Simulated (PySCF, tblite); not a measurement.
# C₃H₇F: metal-cation adducts

Wanted: metal-cation adducts for C₃H₇F (`CC(C)F`).

Programs: tblite 0.8.0 and PySCF 2.14.0, with routines of our own; each step states its level. All values are computed. Atoms count from 0.

### Step 1. The starting structure

11 atoms, charge 0, multiplicity 1; geometry from: start built from the parent or by distance geometry.

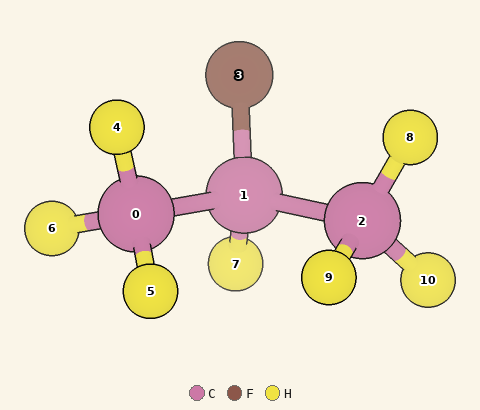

The starting geometry (carbon pink, fluorine brown, hydrogen yellow).

### Step 2. Geometry optimisation with GFN2-xTB

The job: settings as JSON, then the geometry in Å.

```
{"job": {"kind": "relax", "xc": "GFN2-xTB", "basis": "xTB"}, "charge": 0, "multiplicity": 1}
C     -1.122000    -0.470500     0.035400
C     -0.116900     0.656100    -0.021900
C      1.271300    -0.007100    -0.069700
F     -0.287800     1.444000     1.095300
H     -1.274100    -0.827600     1.095300
H     -0.836300    -1.321600    -0.582400
H     -2.104000    -0.039000    -0.284000
H     -0.295800     1.207500    -0.947300
H      1.797500    -0.033200     0.886800
H      1.063800    -1.047500    -0.428000
H      1.915300     0.444400    -0.831500
```

Command:

```bash
OMP_NUM_THREADS=1 python redox_run.py task.json out
```

This one command runs all jobs of the session in turn.

The log of the run:

```text
step      E/eV     max force
  0    -400.38231    2.201
  1    -400.49925    0.671
  2    -400.54513    0.581
  3    -400.57794    0.618
  4    -400.61102    0.502
  5    -400.63087    0.414
  6    -400.64677    0.437
  7    -400.65721    0.286
  8    -400.66348    0.219
  9    -400.66810    0.197
 10    -400.67224    0.212
 11    -400.67591    0.170
 12    -400.67901    0.167
 13    -400.68192    0.173
 14    -400.68501    0.214
 15    -400.68786    0.193
 16    -400.69027    0.140
 17    -400.69284    0.129
 18    -400.69617    0.176
 19    -400.70031    0.219
 20    -400.70478    0.210
 21    -400.70906    0.191
 22    -400.71354    0.186
 23    -400.71963    0.242
 24    -400.72688    0.226
 25    -400.73353    0.271
 26    -400.74004    0.287
 27    -400.74615    0.293
 28    -400.75007    0.252
 29    -400.75400    0.203
 30    -400.75718    0.155
 31    -400.76113    0.171
 32    -400.76389    0.176
 33    -400.76855    0.148
 34    -400.77122    0.119
 35    -400.77257    0.112
 36    -400.77350    0.108
 37    -400.77443    0.081
 38    -400.77518    0.083
 39    -400.77578    0.068
 40    -400.77623    0.067
 41    -400.77663    0.065
 42    -400.77714    0.066
 43    -400.77766    0.057
 44    -400.77801    0.042
 45    -400.77826    0.039
 46    -400.77854    0.050
 47    -400.77896    0.065
 48    -400.77953    0.075
 49    -400.78032    0.085
 50    -400.78148    0.100
 51    -400.78327    0.112
 52    -400.78570    0.118
 53    -400.78801    0.107
 54    -400.78923    0.076
 55    -400.78968    0.068
 56    -400.78974    0.060
 57    -400.79000    0.050
 58    -400.79000    0.052
 59    -400.79014    0.015
 60    -400.79016    0.009
```

Relaxation path: (not every step is listed)

```csv
step,energy from step 0 (eV),largest force (eV/Å)
0,0.0000,2.2011
1,-0.1169,0.6715
2,-0.1628,0.5813
3,-0.1956,0.6178
4,-0.2287,0.5017
5,-0.2486,0.4136
6,-0.2645,0.4369
7,-0.2749,0.2864
8,-0.2812,0.2192
12,-0.2967,0.1674
16,-0.3080,0.1395
20,-0.3225,0.2103
24,-0.3446,0.2256
28,-0.3678,0.2517
32,-0.3816,0.1759
36,-0.3912,0.1077
40,-0.3939,0.0666
44,-0.3957,0.0417
48,-0.3972,0.0748
52,-0.4034,0.1177
55,-0.4074,0.0683
56,-0.4074,0.0601
57,-0.4077,0.0496
58,-0.4077,0.0521
59,-0.4078,0.0154
60,-0.4078,0.0090
```

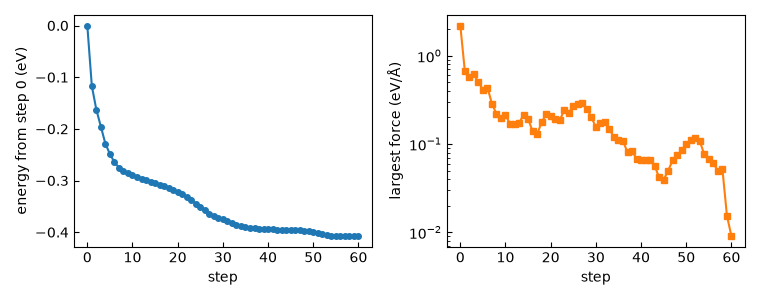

Energy and force, step by step.

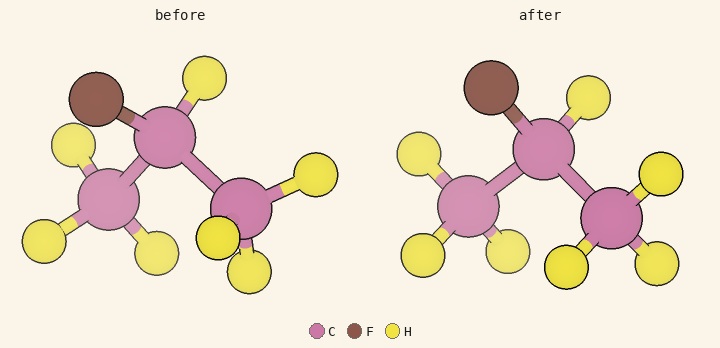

Before and after, at one scale.

Distances of close pairs at the start and the end, largest changes first:

```csv
bond,before (Å),after (Å),change (Å)
C0–H4,1.129,1.087,-0.041
C2–H9,1.120,1.086,-0.034
C0–H6,1.119,1.087,-0.032
C1–C2,1.539,1.521,-0.019
C0–C1,1.511,1.521,+0.010
C1–F3,1.378,1.387,+0.010
C2–H10,1.095,1.087,-0.008
C1–H7,1.092,1.098,+0.006
```

The final coordinates are the input of the step that follows.

### Step 3. Harmonic vibrations with GFN2-xTB

The job: settings as JSON, then the geometry in Å.

```
{"job": {"kind": "ir", "xc": "GFN2-xTB", "basis": "xTB"}, "charge": 0, "multiplicity": 1}
C     -1.197523    -0.460065     0.142381
C     -0.107926     0.548119    -0.188209
C      1.291666    -0.033836    -0.067431
F     -0.218086     1.619100     0.687008
H     -1.049062    -0.853754     1.145167
H     -1.169041    -1.279630    -0.569681
H     -2.174272     0.015446     0.097560
H     -0.265134     0.976196    -1.187488
H      1.444218    -0.427267     0.934661
H      1.420037    -0.834616    -0.789532
H      2.035971     0.735648    -0.256364
```

The log of the run:

```text
mode    cm-1     km/mol
  1     168.2      0.00
  2     209.8      0.09
  3     343.5      2.23
  4     393.5      8.37
  5     473.1      3.37
  6     852.1     18.15
  7     940.5      1.85
  8     948.2     22.12
  9     967.5      1.06
 10    1138.1     73.51
 11    1149.5     18.59
 12    1173.0     24.38
 13    1307.2     18.90
 14    1307.5     18.33
 15    1395.5     13.67
 16    1406.2     11.79
 17    1471.7      0.81
 18    1480.5      3.11
 19    1483.6      0.95
 20    1495.3      7.67
 21    2901.7     49.26
 22    3042.0      3.94
 23    3047.7     44.87
 24    3048.6      9.23
 25    3050.1     19.97
 26    3053.7      3.87
 27    3058.6     46.45
ZPE 247.071  H(298)-E 263.295  G(298)-E 174.866 kJ/mol  S 296.59 J/(mol K)
```

Which atoms move in the most intense modes:

```csv
cm⁻¹,km/mol,atoms
948,22.1,"C1 21 %, H6 16 %, H10 14 %, C0 14 %"
1138,73.5,"C1 32 %, H7 15 %, H9 11 %, H5 11 %"
1173,24.4,"C1 30 %, H8 14 %, H4 13 %, C2 11 %"
1307,18.9,"H7 66 %, C1 21 %"
2902,49.3,H7 93 %
3048,44.9,"H8 47 %, H4 25 %, H10 11 %"
3050,20.0,"H10 66 %, H8 18 %"
3059,46.5,"H9 61 %, H5 31 %"
```

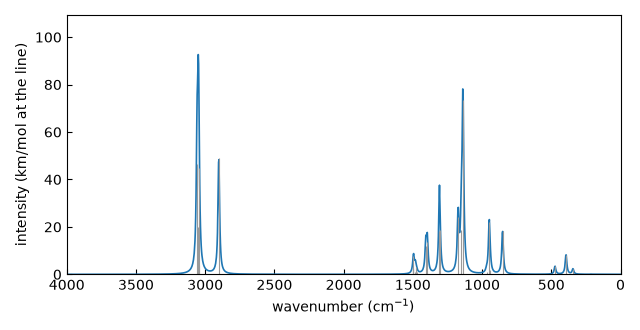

The infrared spectrum from these modes, unscaled. Lines are broadened to a width of 14 cm⁻¹ (Lorentzian).

### Step 4. Geometry optimisation at PBE0-D3(BJ)/def2-SVP

The job, as its differences from that of step 3:

```diff
@@ -1,2 +1,2 @@
-{"job": {"kind": "ir", "xc": "GFN2-xTB", "basis": "xTB"}, "charge": 0, "multiplicity": 1}
+{"job": {"xc": "PBE0", "basis": "def2-SVP", "d3": "d3bj", "grid": 1, "kind": "geom"}, "charge": 0, "multiplicity": 1}
 C     -1.197523    -0.460065     0.142381
```

The log of the run:

```text
step   0  E = -217.97754995  max force = 0.013713
step   1  E = -217.97853114  max force = 0.001704
step   2  E = -217.97854198  max force = 0.000138
optimisation converged
```

It took 13 s on 1 thread of Arm Neoverse N1, shared host.

Step by step:

```csv
step,energy from step 0 (eV),largest force component (eV/Å)
0,0.0000,0.7052
1,-0.0267,0.0876
2,-0.0270,0.0071
```

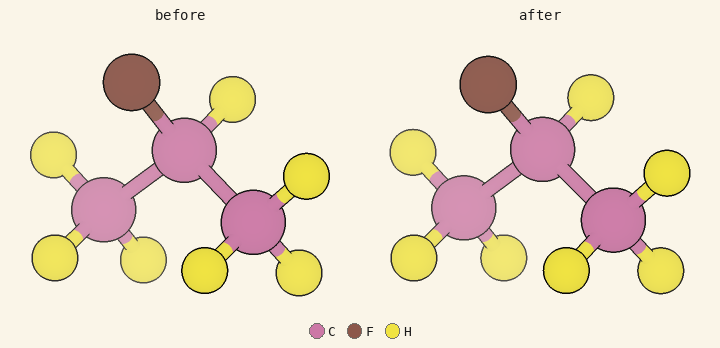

Before and after, at one scale.

Close pairs (by a distance rule), those that changed most:

```csv
bond,before (Å),after (Å),change (Å)
C2–H9,1.086,1.100,+0.014
C0–H5,1.086,1.100,+0.014
C2–H8,1.087,1.101,+0.014
C0–H4,1.087,1.101,+0.013
C2–H10,1.087,1.100,+0.013
C0–H6,1.087,1.100,+0.012
C0–C1,1.521,1.512,-0.009
C1–C2,1.521,1.511,-0.009
```

The final coordinates are the input of the step that follows.

```csv
at the end point,value
point group (found at 0.08 Å tolerance),Cs
"rotational constants (GHz, main isotopes)","8.794, 8.122, 4.823"
dipole moment (D),1.78
```

### Step 5. Single point (C3H7F): wB97X-D3(BJ)/def2-TZVP

Geometry: PBE0-D3(BJ)/def2-SVP.

The job: settings as JSON, then the geometry in Å.

```
{"job": {"kind": "sp", "xc": "wB97X", "basis": "def2-TZVP", "d3": "d3bj", "grid": 2}, "charge": 0, "multiplicity": 1}
C     -1.199060    -0.454005     0.132968
C     -0.107160     0.548425    -0.162915
C      1.289147    -0.024092    -0.078391
F     -0.210077     1.588084     0.747210
H     -1.064917    -0.877464     1.140358
H     -1.182154    -1.278100    -0.595853
H     -2.186307     0.028372     0.089598
H     -0.268036     0.986893    -1.165258
H      1.470235    -0.439978     0.924811
H      1.428385    -0.826899    -0.817830
H      2.038515     0.757792    -0.268818
```

The log of the run:

```text
coarse grid: 8688 points
cycle   1  E = -218.5015671086  dE =  3.190e-01  |g| = 5.297e-01  |ddm| = 2.110e+00
cycle   2  E = -218.5047312973  dE = -3.164e-03  |g| = 5.879e-01  |ddm| = 5.939e-01
cycle   3  E = -218.5523123842  dE = -4.758e-02  |g| = 3.872e-02  |ddm| = 2.905e-01
cycle   4  E = -218.5525915698  dE = -2.792e-04  |g| = 1.635e-02  |ddm| = 3.337e-02
cycle   5  E = -218.5526517548  dE = -6.019e-05  |g| = 3.598e-03  |ddm| = 1.567e-02
cycle   6  E = -218.5526548931  dE = -3.138e-06  |g| = 4.442e-04  |ddm| = 3.590e-03
final grid: 82832 points
cycle   7  E = -218.5467664142  dE = -4.917e-05  |g| = 4.244e-03  |ddm| = 2.399e-02
cycle   8  E = -218.5467674158  dE = -1.002e-06  |g| = 3.604e-03  |ddm| = 4.777e-03
cycle   9  E = -218.5467691379  dE = -1.722e-06  |g| = 4.960e-04  |ddm| = 1.973e-03
cycle  10  E = -218.5467691712  dE = -3.326e-08  |g| = 1.971e-04  |ddm| = 4.011e-04
cycle  11  E = -218.5467691803  dE = -9.078e-09  |g| = 2.099e-05  |ddm| = 1.617e-04
converged SCF energy = -218.5467691803
```

It took 14 s on 1 thread of Arm Neoverse N1, shared host; peak memory 0.74 GiB.

The fields below are evaluated on a grid from the run's orbitals.

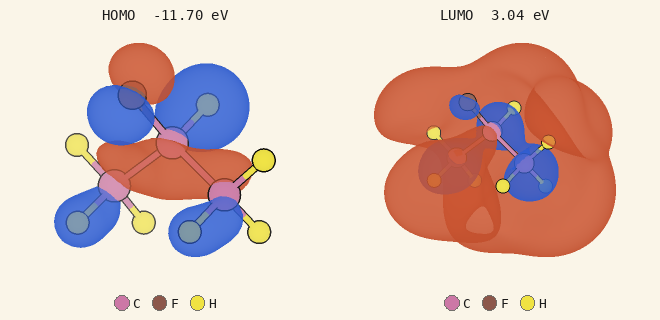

Frontier orbitals at wB97X/def2-TZVP; each surface holds 70 % of the orbital's density, blue and red mark the sign.

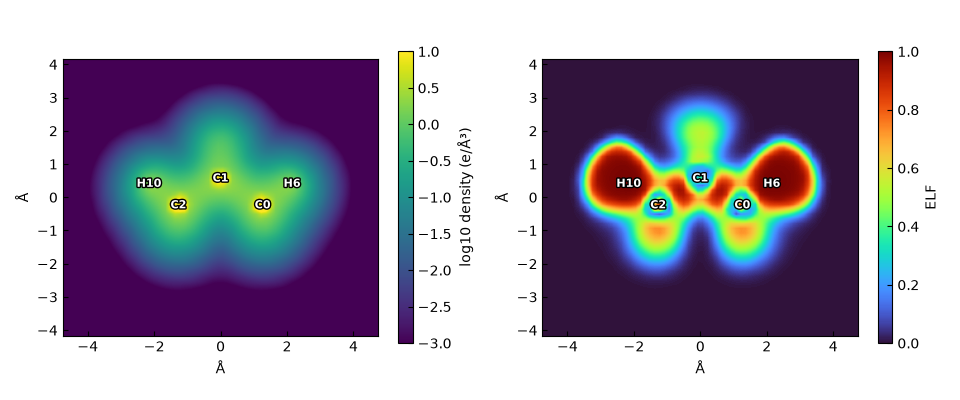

Density (left) and ELF (right) in a plane through or near 5 of the atoms.

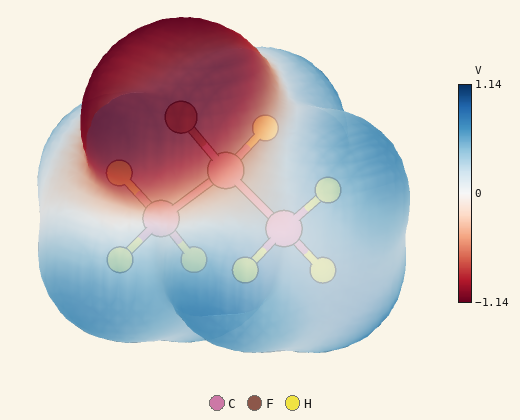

The potential that a unit positive charge feels on the 0.002 e/bohr³ surface, from -1.14 V near F3 to 0.88 V near H9.

### Step 6. Geometry optimisation with GFN2-xTB

This step treats C3H7CuF+, `CC(C)F.[Cu+]`.

The job: settings as JSON, then the geometry in Å.

```
{"job": {"kind": "relax", "xc": "GFN2-xTB", "basis": "xTB"}, "charge": 1, "multiplicity": 1}
C     -1.182800    -0.460100     0.127700
C     -0.117900     0.557100    -0.185900
C      1.306600    -0.031700    -0.075200
F     -0.212600     1.602700     0.726600
H     -1.068100    -0.881300     1.151700
H     -1.193200    -1.279800    -0.604600
H     -2.185900     0.034200     0.078600
H     -0.256600     0.995900    -1.160200
H      1.479200    -0.446800     0.923600
H      1.419000    -0.829600    -0.812500
H      2.031600     0.753800    -0.275700
Cu    -0.684800     3.212600     1.776500
```

The log of the run:

```text
step      E/eV     max force
  0    -494.40830    2.551
  1    -494.54344    0.882
  2    -494.56867    0.288
  3    -494.57215    0.109
  4    -494.57294    0.086
  5    -494.57351    0.066
  6    -494.57404    0.070
  7    -494.57439    0.069
  8    -494.57461    0.043
  9    -494.57475    0.045
 10    -494.57485    0.032
 11    -494.57493    0.027
 12    -494.57501    0.028
 13    -494.57511    0.042
 14    -494.57523    0.046
 15    -494.57537    0.033
 16    -494.57551    0.037
 17    -494.57567    0.031
 18    -494.57584    0.050
 19    -494.57599    0.045
 20    -494.57608    0.021
 21    -494.57614    0.019
 22    -494.57621    0.023
 23    -494.57630    0.034
 24    -494.57643    0.036
 25    -494.57661    0.042
 26    -494.57682    0.047
 27    -494.57701    0.040
 28    -494.57714    0.027
 29    -494.57723    0.026
 30    -494.57734    0.035
 31    -494.57753    0.047
 32    -494.57781    0.051
 33    -494.57811    0.045
 34    -494.57834    0.040
 35    -494.57853    0.045
 36    -494.57876    0.054
 37    -494.57908    0.059
 38    -494.57943    0.047
 39    -494.57973    0.045
 40    -494.57999    0.045
 41    -494.58030    0.057
 42    -494.58044    0.086
 43    -494.58095    0.069
 44    -494.58125    0.060
 45    -494.58214    0.092
 46    -494.58275    0.113
 47    -494.58461    0.142
 48    -494.58791    0.212
 49    -494.59275    0.274
 50    -494.60236    0.358
 51    -494.61470    0.533
 52    -494.62420    0.952
 53    -494.64855    0.563
 54    -494.64833    0.400
 55    -494.67812    0.222
 56    -494.68696    0.211
 57    -494.69346    0.221
 58    -494.69675    0.175
 59    -494.70282    0.126
 60    -494.70522    0.111
 61    -494.70734    0.097
 62    -494.70844    0.083
 63    -494.70947    0.078
 64    -494.71026    0.076
 65    -494.71089    0.064
 66    -494.71148    0.056
 67    -494.71206    0.059
 68    -494.71251    0.055
 69    -494.71284    0.053
 70    -494.71315    0.057
 71    -494.71353    0.058
 72    -494.71385    0.048
 73    -494.71403    0.034
 74    -494.71411    0.034
 75    -494.71420    0.031
 76    -494.71432    0.031
 77    -494.71445    0.024
 78    -494.71454    0.023
 79    -494.71460    0.029
 80    -494.71469    0.032
 81    -494.71482    0.039
 82    -494.71501    0.038
 83    -494.71520    0.043
 84    -494.71540    0.047
 85    -494.71566    0.055
 86    -494.71604    0.054
 87    -494.71647    0.058
 88    -494.71680    0.041
 89    -494.71694    0.023
 90    -494.71700    0.018
 91    -494.71704    0.017
 92    -494.71708    0.013
 93    -494.71710    0.013
 94    -494.71711    0.006
```

The steps of the relaxation: (not every step is listed)

```csv
step,energy from step 0 (eV),largest force (eV/Å)
0,0.0000,2.5508
1,-0.1351,0.8825
2,-0.1604,0.2878
3,-0.1639,0.1093
4,-0.1646,0.0864
5,-0.1652,0.0664
6,-0.1657,0.0702
7,-0.1661,0.0690
8,-0.1663,0.0435
16,-0.1672,0.0368
24,-0.1681,0.0361
32,-0.1695,0.0507
40,-0.1717,0.0446
48,-0.1796,0.2117
56,-0.2787,0.2106
64,-0.3020,0.0764
72,-0.3055,0.0477
80,-0.3064,0.0321
88,-0.3085,0.0412
89,-0.3086,0.0226
90,-0.3087,0.0176
91,-0.3087,0.0169
92,-0.3088,0.0132
93,-0.3088,0.0127
94,-0.3088,0.0062
```

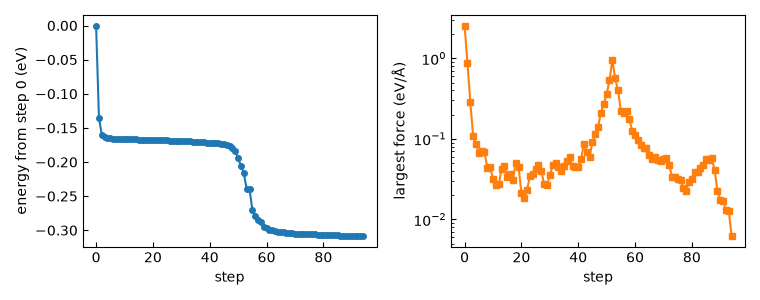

Energy and force, step by step.

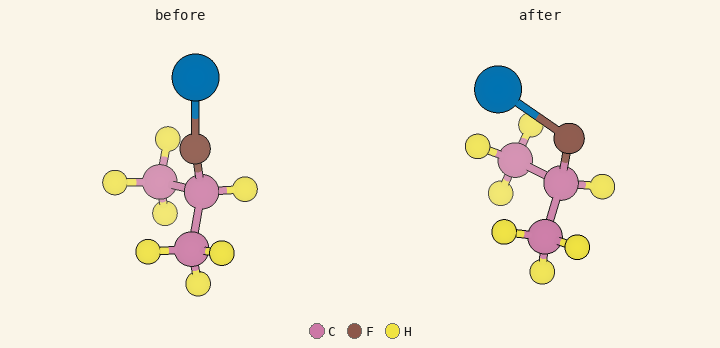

The geometry before (left) and after (right).

Distances of close pairs at the start and the end, largest changes first:

```csv
bond,before (Å),after (Å),change (Å)
H4–Cu11,4.159,2.089,-2.070
C1–F3,1.391,1.457,+0.066
F3–Cu11,1.979,2.039,+0.060
C1–C2,1.545,1.509,-0.037
C0–H6,1.119,1.088,-0.031
C1–H7,1.078,1.093,+0.015
C0–H5,1.099,1.087,-0.012
C0–C1,1.506,1.517,+0.011
```

The end geometry stands in the next job.

### Step 7. Infrared spectrum with GFN2-xTB

The job: settings as JSON, then the geometry in Å.

```
{"job": {"kind": "ir", "xc": "GFN2-xTB", "basis": "xTB"}, "charge": 1, "multiplicity": 1}
C     -1.202770    -0.180697     0.212583
C     -0.038769     0.594907    -0.374964
C      1.317598    -0.011377    -0.111643
F     -0.080822     1.885902     0.299618
H     -1.141816    -0.167001     1.325409
H     -1.156205    -1.222134    -0.095963
H     -2.156001     0.229869    -0.113424
H     -0.187399     0.834526    -1.430769
H      1.450695    -0.223098     0.947151
H      1.413941    -0.936882    -0.671548
H      2.102616     0.665159    -0.437770
Cu    -0.986432     1.757842     2.121815
```

The log of the run:

```text
mode    cm-1     km/mol
  1      37.6      3.07
  2     109.9      5.54
  3     197.9      5.78
  4     231.2     11.31
  5     258.0      5.55
  6     349.1      3.62
  7     413.8     18.93
  8     508.9     15.54
  9     726.5    101.37
 10     908.4     10.05
 11     941.5      7.24
 12     956.1      0.19
 13    1063.2     55.84
 14    1132.6     16.95
 15    1163.2     18.02
 16    1220.6      7.71
 17    1281.8      5.28
 18    1386.4     35.45
 19    1401.6     36.04
 20    1411.1      4.98
 21    1444.9     15.93
 22    1456.8     19.51
 23    1469.1     15.07
 24    2703.5    162.07
 25    2964.1      0.51
 26    3041.3      2.46
 27    3045.6     13.27
 28    3055.4      4.82
 29    3068.0      0.11
 30    3072.0      0.09
ZPE 245.354  H(298)-E 266.791  G(298)-E 162.143 kJ/mol  S 350.99 J/(mol K)
```

The strongest bands and the atoms that carry them (share of the mass-weighted mode):

```csv
cm⁻¹,km/mol,atoms
414,18.9,"F3 32 %, C2 18 %, C1 13 %"
726,101.4,"C1 41 %, F3 40 %"
1063,55.8,"H9 20 %, C1 16 %, H5 12 %, H7 11 %"
1163,18.0,"C1 31 %, H8 19 %, C2 15 %"
1386,35.5,"H5 24 %, H4 24 %, H6 22 %, C0 19 %"
1402,36.0,"H9 27 %, H10 21 %, H8 20 %, C2 16 %"
1457,19.5,"H9 33 %, H8 25 %, H5 14 %, H10 11 %"
2704,162.1,H4 93 %
```

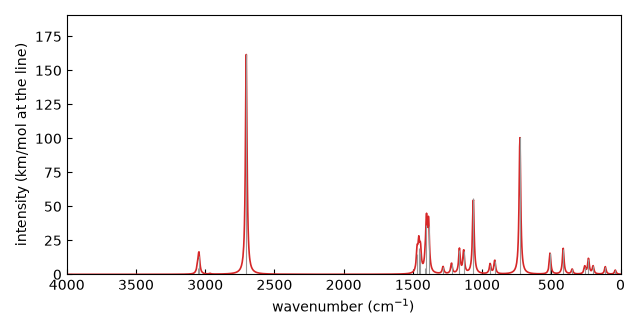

The infrared spectrum from these modes, unscaled. Lines are broadened to a width of 14 cm⁻¹ (Lorentzian).

(Part 1 of 4 ends here.)
